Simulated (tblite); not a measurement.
**C3H7ClOSi2: geometry relaxation (part 1 of 2)**

C3H7ClOSi2, computed with GFN2-xTB geometry optimisation, gas phase (tblite 0.8.0).

It belongs to a series of runs on one base structure; here: CH2 replaced by C=O.

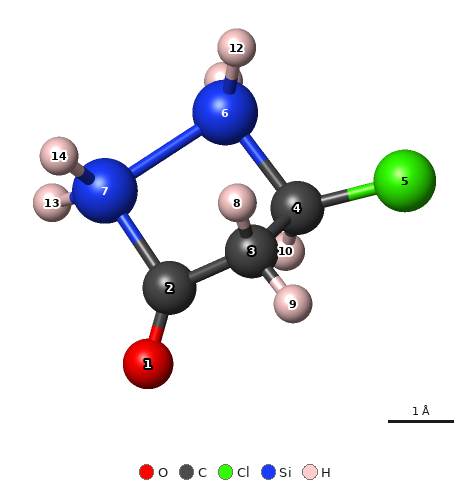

**Figure 1.** The starting structure (ball-and-stick view, seen at a tilt; atoms are numbered from 1 in the order of the input).

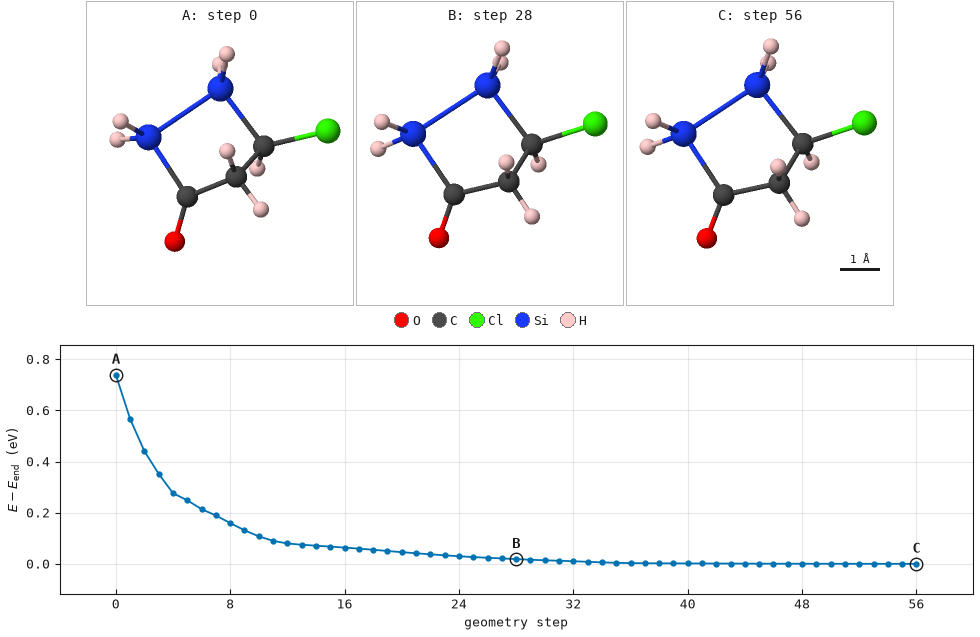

**Figure 2.** Frames of the relaxation (ball-and-stick view, seen at a tilt) above the curves, on which the letters mark them (steps are counted from 0).

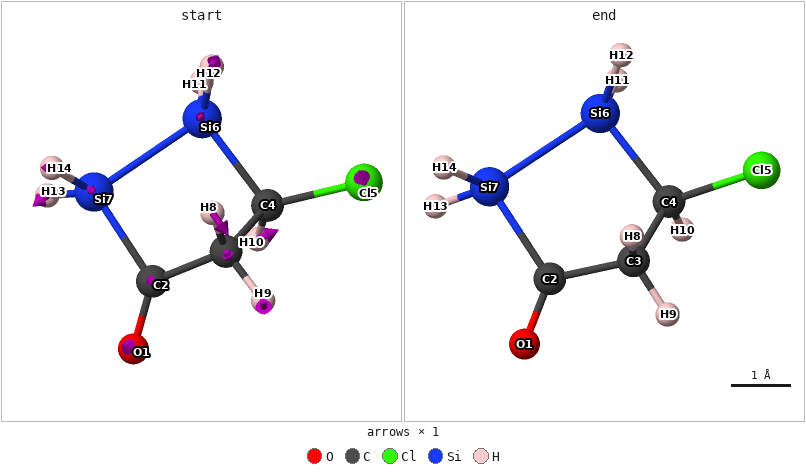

**Figure 3.** Before (left) and after (right) the relaxation, at one scale (ball-and-stick view, seen at a tilt). The pink arrows give the displacements, at true length. Over 56 geometry steps the energy falls by 0.739 eV. The largest force component goes from 2 to 0.007 eV/Å. H8 moves most after the best rigid fit: 0.49 Å. Largest moves by element: H 0.49 Å, Cl 0.42 Å, O 0.38 Å, C 0.21 Å, Si 0.16 Å. Among the contacts that change: C2–Si7 1.861 → 1.941 Å, C4–Si6 1.871 → 1.937 Å, C4–Cl5 1.735 → 1.797 Å, Si6–Si7 2.269 → 2.317 Å. Among the angles that change: C3–C4–Si6 100.0° → 111.0°, Si7–Si6–H11 110.6° → 121.5°, Cl5–C4–H10 114.8° → 104.8°. (Atoms are counted from 1 in the order of the input.)

The input that produced these results follows, with the program's output.

**Input file**
```
{"job": {"kind": "relax", "xc": "GFN2-xTB", "basis": "xTB"}, "charge": 0, "multiplicity": 1}
O     -0.150200    -2.534300     0.915500
C      0.055700    -1.478700     0.321300
C     -0.846900    -0.731900    -0.593400
C     -1.211600     0.578400     0.094300
Cl    -2.531300     1.457200    -0.609600
Si     0.430100     1.469000    -0.012700
Si     1.597900    -0.439000     0.367300
H     -0.312700    -0.527700    -1.556200
H     -1.766800    -1.319700    -0.771800
H     -1.346300     0.312200     1.173900
H      0.643800     2.425700     1.066500
H      0.710900     1.947400    -1.339300
H      2.241600    -0.411100     1.680100
H      2.485200    -0.747900    -0.758400
```

The first line tells a small driver script what to run in tblite; the rest is the geometry in Å.

Run as:
```bash
OMP_NUM_THREADS=1 python <driver script> task.json out
```

**What the program printed**
```
step      E/eV     max force
  0    -598.58698    2.162
  1    -598.75961    2.588
  2    -598.88587    1.135
  3    -598.97429    0.700
  4    -599.05004    0.468
  5    -599.07781    0.380
  6    -599.11235    0.424
  7    -599.13713    0.474
  8    -599.16675    0.623
  9    -599.19482    0.520
 10    -599.21877    0.380
 11    -599.23619    0.314
 12    -599.24643    0.236
 13    -599.25145    0.208
 14    -599.25512    0.143
 15    -599.25880    0.152
 16    -599.26259    0.172
 17    -599.26671    0.189
 18    -599.27112    0.188
 19    -599.27583    0.205
 20    -599.28049    0.190
 21    -599.28482    0.166
 22    -599.28882    0.175
 23    -599.29267    0.164
 24    -599.29643    0.168
 25    -599.29969    0.141
 26    -599.30237    0.140
 27    -599.30494    0.136
 28    -599.30761    0.157
 29    -599.31008    0.147
 30    -599.31218    0.111
 31    -599.31404    0.115
 32    -599.31597    0.151
 33    -599.31814    0.147
 34    -599.32032    0.134
 35    -599.32208    0.102
 36    -599.32319    0.074
 37    -599.32377    0.050
 38    -599.32411    0.039
 39    -599.32436    0.036
 40    -599.32456    0.036
 41    -599.32473    0.044
 42    -599.32490    0.046
 43    -599.32508    0.034
 44    -599.32528    0.050
 45    -599.32547    0.050
 46    -599.32562    0.027
 47    -599.32569    0.020
 48    -599.32574    0.021
 49    -599.32578    0.026
 50    -599.32583    0.023
 51    -599.32589    0.030
 52    -599.32595    0.028
 53    -599.32599    0.021
 54    -599.32603    0.017
 55    -599.32605    0.014
 56    -599.32607    0.009
```

**Trajectory as extended XYZ (Å, eV, eV/Å), 34 of the 57 frames kept, from step=0 to step=56**
```
14
Properties=species:S:1:pos:R:3:forces:R:3 step=0 energy=-598.58698
O    -0.1502   -2.5343    0.9155   -0.2570   1.4930  -0.9120
C     0.0557   -1.4787    0.3213    0.1830  -2.0120   0.6940
C    -0.8469   -0.7319   -0.5934   -1.7700  -0.7940  -0.9550
C    -1.2116    0.5784    0.0943    0.9920  -0.6920   1.0670
Cl   -2.5313    1.4572   -0.6096   -0.7310   0.0700  -0.1440
Si    0.4301    1.4690   -0.0127    1.1370   0.9810   0.5440
Si    1.5979   -0.4390    0.3673    1.7800   0.5470   0.5330
H    -0.3127   -0.5277   -1.5562   -0.5710  -0.3440   0.5220
H    -1.7668   -1.3197   -0.7718    0.2320   0.1180  -0.2480
H    -1.3463    0.3122    1.1739   -0.7580   0.4330  -0.6660
H     0.6438    2.4257    1.0665   -0.2250   0.3120  -0.1260
H     0.7109    1.9474   -1.3393   -0.2000   0.4460  -0.4010
H     2.2416   -0.4111    1.6801    0.1820  -0.3170  -0.0960
H     2.4852   -0.7479   -0.7584    0.0060  -0.2410   0.1880
14
Properties=species:S:1:pos:R:3:forces:R:3 step=2 energy=-598.88587
O    -0.1679   -2.5253    0.9081   -0.1220   0.4380  -0.2600
C     0.0711   -1.4992    0.3169   -0.0060  -0.2940  -0.2710
C    -0.8914   -0.7539   -0.6153    0.7570   0.1530   0.5650
C    -1.1793    0.5570    0.1201    0.3050   0.0460  -0.6290
Cl   -2.5526    1.4577   -0.6121    0.0700  -0.2300   0.2120
Si    0.4677    1.4974    0.0027    0.4670  -0.0120  -0.1300
Si    1.6499   -0.4219    0.3824    0.1820   0.1640  -0.0460
H    -0.3335   -0.5400   -1.5397   -0.4690  -0.2250   0.0040
H    -1.7686   -1.3211   -0.7826   -0.9230  -0.5640  -0.3440
H    -1.3738    0.3257    1.1567   -0.6520   0.0950   0.2750
H     0.6362    2.4400    1.0649   -0.1330   0.6790   0.2800
H     0.7034    1.9631   -1.3521   -0.2060   0.3440  -0.1060
H     2.2507   -0.4227    1.6807    0.4770  -0.3160   0.4650
H     2.4872   -0.7571   -0.7528    0.2540  -0.2790  -0.0160
14
Properties=species:S:1:pos:R:3:forces:R:3 step=3 energy=-598.97429
O    -0.1778   -2.5226    0.9054    0.0720   0.5780  -0.3490
C     0.0782   -1.5025    0.3055   -0.0430  -0.3690   0.0070
C    -0.8912   -0.7581   -0.6115    0.1860  -0.2170   0.4040
C    -1.1631    0.5507    0.1165   -0.0180   0.2830  -0.3250
Cl   -2.5582    1.4536   -0.6090    0.2710  -0.2840   0.2110
Si    0.4886    1.5062    0.0053    0.2160  -0.0630  -0.1480
Si    1.6696   -0.4134    0.3864   -0.0950  -0.0420  -0.0480
H    -0.3489   -0.5483   -1.5341   -0.2880  -0.1450  -0.2620
H    -1.7866   -1.3321   -0.7926   -0.3170  -0.1790  -0.1100
H    -1.3948    0.3317    1.1563   -0.4330   0.1080   0.0490
H     0.6314    2.4571    1.0696   -0.1330   0.5990   0.2050
H     0.6972    1.9746   -1.3582   -0.1840   0.3080  -0.0130
H     2.2625   -0.4322    1.6895    0.4560  -0.3080   0.4330
H     2.4926   -0.7652   -0.7513    0.3100  -0.2690  -0.0540
14
Properties=species:S:1:pos:R:3:forces:R:3 step=5 energy=-599.07781
O    -0.1908   -2.5088    0.8944    0.2450  -0.0160   0.0070
C     0.0913   -1.5094    0.2847   -0.0910   0.0850   0.0930
C    -0.8985   -0.7786   -0.6002   -0.1420   0.0700  -0.1750
C    -1.1428    0.5516    0.1105   -0.2650   0.1270   0.0820
Cl   -2.5541    1.4347   -0.5968    0.2810  -0.1370  -0.0040
Si    0.5288    1.5224    0.0074   -0.2050   0.0260   0.0780
Si    1.6993   -0.4060    0.3945   -0.1190  -0.3050   0.0850
H    -0.3861   -0.5685   -1.5384   -0.1590  -0.0860  -0.3230
H    -1.8160   -1.3495   -0.8076    0.2340   0.1340   0.2680
H    -1.4430    0.3489    1.1481    0.0230   0.1010  -0.1710
H     0.6164    2.5079    1.0806   -0.1320   0.2140  -0.1630
H     0.6788    2.0076   -1.3674   -0.1290   0.2270   0.1440
H     2.3004   -0.4624    1.7177    0.2210  -0.2630  -0.0020
H     2.5157   -0.7906   -0.7498    0.2380  -0.1770   0.0810
14
Properties=species:S:1:pos:R:3:forces:R:3 step=7 energy=-599.13713
O    -0.1786   -2.5031    0.8893    0.0990  -0.2630   0.1290
C     0.0907   -1.5049    0.2777    0.0210   0.2470  -0.0380
C    -0.9047   -0.7795   -0.6041   -0.0610   0.1550  -0.1410
C    -1.1487    0.5604    0.1081    0.2130  -0.1810  -0.0060
Cl   -2.5317    1.4150   -0.5922   -0.2140   0.2490  -0.3420
Si    0.5355    1.5316    0.0146   -0.1540  -0.0430   0.1780
Si    1.7068   -0.4249    0.4049    0.1100  -0.0410   0.0470
H    -0.4221   -0.5873   -1.5662   -0.0990  -0.0020  -0.1170
H    -1.8208   -1.3527   -0.7951    0.1200   0.0880   0.2960
H    -1.4696    0.3657    1.1340    0.1450  -0.0390   0.0760
H     0.5966    2.5556    1.0734   -0.1220  -0.0170  -0.3050
H     0.6571    2.0457   -1.3596   -0.1000   0.1340   0.2360
H     2.3407   -0.5023    1.7333    0.0120  -0.2180  -0.3030
H     2.5482   -0.8199   -0.7405    0.0300  -0.0690   0.2900
14
Properties=species:S:1:pos:R:3:forces:R:3 step=8 energy=-599.16675
O    -0.1661   -2.5036    0.8881    0.0060  -0.1090   0.0150
C     0.0885   -1.4989    0.2766    0.1000   0.0920  -0.0490
C    -0.9080   -0.7744   -0.6101    0.1090   0.0470   0.0150
C    -1.1489    0.5618    0.1065    0.2580  -0.1690  -0.0660
Cl   -2.5239    1.4115   -0.5997   -0.3260   0.3460  -0.4030
Si    0.5314    1.5336    0.0229   -0.0110  -0.0820   0.1150
Si    1.7105   -0.4381    0.4112    0.1530   0.1640  -0.0130
H    -0.4431   -0.5967   -1.5864   -0.0730   0.0380   0.0250
H    -1.8183   -1.3509   -0.7780   -0.0830  -0.0070   0.2280
H    -1.4773    0.3730    1.1287    0.1540  -0.1040   0.1410
H     0.5826    2.5798    1.0602   -0.1160  -0.0600  -0.2630
H     0.6428    2.0694   -1.3473   -0.0830   0.0730   0.2590
H     2.3623   -0.5298    1.7325   -0.0440  -0.1950  -0.3230
H     2.5668   -0.8373   -0.7273   -0.0430  -0.0350   0.3190
14
Properties=species:S:1:pos:R:3:forces:R:3 step=10 energy=-599.21877
O    -0.1428   -2.5043    0.8825   -0.0940   0.1710  -0.1710
C     0.0918   -1.4884    0.2741    0.2260  -0.1730  -0.0590
C    -0.9085   -0.7673   -0.6189    0.1310  -0.1740   0.2100
C    -1.1424    0.5599    0.1007   -0.0890   0.0800  -0.1260
Cl   -2.5231    1.4226   -0.6347   -0.0390   0.1750  -0.2010
Si    0.5248    1.5326    0.0421    0.1740  -0.0800  -0.0670
Si    1.7231   -0.4511    0.4209    0.0210   0.3650  -0.1030
H    -0.4849   -0.6112   -1.6210   -0.0160   0.0650   0.2340
H    -1.8186   -1.3477   -0.7333   -0.2360  -0.1010   0.1050
H    -1.4815    0.3802    1.1238    0.1120  -0.1220   0.0130
H     0.5500    2.6213    1.0226   -0.0890  -0.0370  -0.0400
H     0.6123    2.1162   -1.3092   -0.0180  -0.0210   0.1690
H     2.3998   -0.5918    1.7143   -0.0420  -0.1390  -0.1270
H     2.5992   -0.8715   -0.6860   -0.0390  -0.0110   0.1620
14
Properties=species:S:1:pos:R:3:forces:R:3 step=12 energy=-599.24643
O    -0.1368   -2.5009    0.8730    0.0240   0.0500  -0.0810
C     0.1078   -1.4879    0.2669    0.0460  -0.0470  -0.0700
C    -0.9071   -0.7732   -0.6136   -0.1040  -0.0420   0.1160
C    -1.1430    0.5617    0.0922   -0.1480   0.0940  -0.0490
Cl   -2.5249    1.4393   -0.6655    0.2330  -0.0370  -0.0030
Si    0.5303    1.5287    0.0497   -0.0110   0.0160  -0.0590
Si    1.7320   -0.4361    0.4206   -0.0670   0.1430  -0.0500
H    -0.5067   -0.6147   -1.6232    0.0030   0.0130   0.1900
H    -1.8289   -1.3504   -0.7026   -0.0370  -0.0640   0.0820
H    -1.4761    0.3770    1.1203    0.0230  -0.0170  -0.1200
H     0.5279    2.6384    1.0001   -0.0530  -0.0190   0.0950
H     0.5963    2.1388   -1.2807    0.0470  -0.0100  -0.0400
H     2.4153   -0.6318    1.6958   -0.0160  -0.0760   0.0280
H     2.6134   -0.8892   -0.6552    0.0590  -0.0050  -0.0390
14
Properties=species:S:1:pos:R:3:forces:R:3 step=14 energy=-599.25512
O    -0.1349   -2.4991    0.8667    0.1050  -0.0780  -0.0080
C     0.1148   -1.4891    0.2602   -0.0710   0.0790  -0.0080
C    -0.9120   -0.7768   -0.6051   -0.1010   0.0470   0.0010
C    -1.1487    0.5658    0.0871    0.0570  -0.0250   0.0260
Cl   -2.5142    1.4433   -0.6747    0.1240   0.0100  -0.0430
Si    0.5312    1.5291    0.0482   -0.1140   0.0860   0.0010
Si    1.7321   -0.4231    0.4172    0.0240  -0.0700  -0.0080
H    -0.5110   -0.6143   -1.6108   -0.0110  -0.0180   0.0550
H    -1.8349   -1.3557   -0.6908    0.0240  -0.0400   0.0860
H    -1.4733    0.3746    1.1141   -0.0480   0.0440  -0.0310
H     0.5198    2.6394    1.0005   -0.0430  -0.0410   0.0820
H     0.5960    2.1426   -1.2768    0.0560   0.0140  -0.1040
H     2.4160   -0.6448    1.6915   -0.0500  -0.0350  -0.0080
H     2.6186   -0.8924   -0.6496    0.0460   0.0290  -0.0410
14
Properties=species:S:1:pos:R:3:forces:R:3 step=15 energy=-599.25880
O    -0.1304   -2.4994    0.8630    0.1140  -0.0940  -0.0040
C     0.1156   -1.4881    0.2572   -0.0670   0.0880   0.0370
C    -0.9168   -0.7770   -0.6009   -0.0360   0.0310  -0.0190
C    -1.1504    0.5676    0.0851    0.1270  -0.0650   0.0510
Cl   -2.5047    1.4447   -0.6798    0.0220   0.0690  -0.0880
Si    0.5282    1.5317    0.0475   -0.0760   0.0780   0.0070
Si    1.7324   -0.4196    0.4155    0.0460  -0.1040  -0.0100
H    -0.5140   -0.6150   -1.6043   -0.0220  -0.0280  -0.0170
H    -1.8372   -1.3594   -0.6826    0.0090  -0.0290   0.0760
H    -1.4739    0.3751    1.1100   -0.0770   0.0610   0.0440
H     0.5144    2.6398    1.0030   -0.0440  -0.0460   0.0710
H     0.5971    2.1454   -1.2777    0.0500   0.0120  -0.0940
H     2.4158   -0.6525    1.6899   -0.0680  -0.0180  -0.0280
H     2.6232   -0.8937   -0.6482    0.0230   0.0460  -0.0260
14
Properties=species:S:1:pos:R:3:forces:R:3 step=17 energy=-599.26671
O    -0.1119   -2.5038    0.8525    0.0830  -0.0460  -0.0330
C     0.1150   -1.4826    0.2540    0.0370  -0.0160   0.0970
C    -0.9279   -0.7771   -0.5922    0.1000  -0.0530   0.0080
C    -1.1485    0.5689    0.0835    0.0520  -0.0330   0.0550
Cl   -2.4823    1.4534   -0.6992   -0.0870   0.1210  -0.1120
Si    0.5191    1.5409    0.0464    0.1090  -0.0060  -0.0190
Si    1.7351   -0.4174    0.4109    0.0080  -0.0340  -0.0300
H    -0.5248   -0.6192   -1.5937   -0.0520  -0.0530  -0.1160
H    -1.8426   -1.3691   -0.6569   -0.0300   0.0110   0.0300
H    -1.4802    0.3805    1.1040   -0.1050   0.0890   0.1300
H     0.4974    2.6407    1.0112   -0.0460  -0.0390   0.0570
H     0.6006    2.1550   -1.2822    0.0280  -0.0130  -0.0200
H     2.4136   -0.6750    1.6839   -0.0800   0.0080  -0.0250
H     2.6367   -0.8958   -0.6443   -0.0150   0.0640  -0.0220
14
Properties=species:S:1:pos:R:3:forces:R:3 step=19 energy=-599.27583
O    -0.0831   -2.5141    0.8379    0.0360   0.0000  -0.0280
C     0.1182   -1.4771    0.2565    0.1260  -0.1450   0.0280
C    -0.9359   -0.7811   -0.5809    0.0900  -0.0470   0.0550
C    -1.1442    0.5687    0.0861   -0.1400   0.0860  -0.0030
Cl   -2.4599    1.4726   -0.7306   -0.0060   0.0250  -0.0180
Si    0.5165    1.5515    0.0437    0.1780  -0.1010  -0.0120
Si    1.7387   -0.4161    0.4030   -0.0370   0.0810  -0.0230
H    -0.5417   -0.6286   -1.5882   -0.0870  -0.0870  -0.0780
H    -1.8499   -1.3792   -0.6234    0.0090   0.0670  -0.0130
H    -1.4954    0.3945    1.1052   -0.0690   0.1150   0.0340
H     0.4734    2.6370    1.0260   -0.0260  -0.0430   0.0110
H     0.6079    2.1646   -1.2897    0.0070  -0.0350   0.0730
H     2.4034   -0.7008    1.6747   -0.0500   0.0270   0.0230
H     2.6515   -0.8924   -0.6424   -0.0290   0.0560  -0.0480
14
Properties=species:S:1:pos:R:3:forces:R:3 step=20 energy=-599.28049
O    -0.0680   -2.5210    0.8306    0.0230  -0.0110  -0.0050
C     0.1227   -1.4772    0.2588    0.1120  -0.1400  -0.0460
C    -0.9374   -0.7843   -0.5740    0.0290   0.0050   0.0600
C    -1.1445    0.5700    0.0881   -0.1480   0.1130  -0.0380
Cl   -2.4499    1.4836   -0.7466    0.0480  -0.0410   0.0330
Si    0.5198    1.5545    0.0416    0.1060  -0.1170   0.0210
Si    1.7397   -0.4137    0.3981   -0.0240   0.0910  -0.0040
H    -0.5510   -0.6353   -1.5868   -0.0950  -0.0940  -0.0130
H    -1.8531   -1.3825   -0.6082    0.0430   0.0790  -0.0170
H    -1.5053    0.4047    1.1078   -0.0380   0.1200  -0.0520
H     0.4616    2.6317    1.0352   -0.0040  -0.0540  -0.0300
H     0.6132    2.1667   -1.2934    0.0030  -0.0350   0.1040
H     2.3947   -0.7105    1.6707   -0.0260   0.0350   0.0430
H     2.6567   -0.8873   -0.6441   -0.0290   0.0500  -0.0560
14
Properties=species:S:1:pos:R:3:forces:R:3 step=22 energy=-599.28882
O    -0.0433   -2.5344    0.8201    0.0230  -0.0450   0.0060
C     0.1350   -1.4837    0.2592    0.0000  -0.0040  -0.1250
C    -0.9377   -0.7879   -0.5600   -0.0700   0.0690   0.0220
C    -1.1499    0.5770    0.0893    0.0310   0.0410  -0.0600
Cl   -2.4334    1.4987   -0.7693    0.0550  -0.0850   0.0390
Si    0.5294    1.5526    0.0399   -0.1020  -0.0570   0.0790
Si    1.7408   -0.4062    0.3902    0.0500  -0.0230   0.0370
H    -0.5697   -0.6510   -1.5843   -0.0680  -0.0630   0.0850
H    -1.8555   -1.3831   -0.5869    0.0380   0.0440   0.0220
H    -1.5231    0.4283    1.1097    0.0050   0.1010  -0.1430
H     0.4450    2.6176    1.0486    0.0410  -0.0580  -0.0780
H     0.6231    2.1658   -1.2941    0.0050  -0.0200   0.1140
H     2.3775   -0.7201    1.6673    0.0150   0.0510   0.0490
H     2.6610   -0.8742   -0.6518   -0.0230   0.0490  -0.0470
14
Properties=species:S:1:pos:R:3:forces:R:3 step=24 energy=-599.29643
O    -0.0172   -2.5469    0.8078    0.0110   0.0150  -0.0750
C     0.1469   -1.4909    0.2510   -0.0660   0.0770  -0.0310
C    -0.9421   -0.7875   -0.5451   -0.0430  -0.0120  -0.0160
C    -1.1528    0.5868    0.0849    0.1450  -0.0790  -0.0310
Cl   -2.4136    1.5069   -0.7905   -0.0430  -0.0210  -0.0580
Si    0.5318    1.5468    0.0449   -0.1120   0.0050   0.0540
Si    1.7461   -0.4018    0.3862    0.0580  -0.1270   0.0400
H    -0.5960   -0.6712   -1.5784   -0.0030   0.0060   0.0580
H    -1.8574   -1.3814   -0.5617   -0.0640  -0.0210   0.0790
H    -1.5402    0.4580    1.1003    0.0190   0.0460  -0.0720
H     0.4296    2.6058    1.0530    0.0620  -0.0020  -0.0270
H     0.6297    2.1681   -1.2829    0.0140  -0.0080   0.0770
H     2.3674   -0.7312    1.6674    0.0340   0.0650   0.0350
H     2.6670   -0.8619   -0.6590   -0.0130   0.0560  -0.0320
```

The GFN2-xTB geometry optimisation behind this (14 atoms in its input) took 0.38 s of wall time on one thread of Arm Neoverse V2, with a peak memory of 0.18 GiB. The host was shared with other jobs.
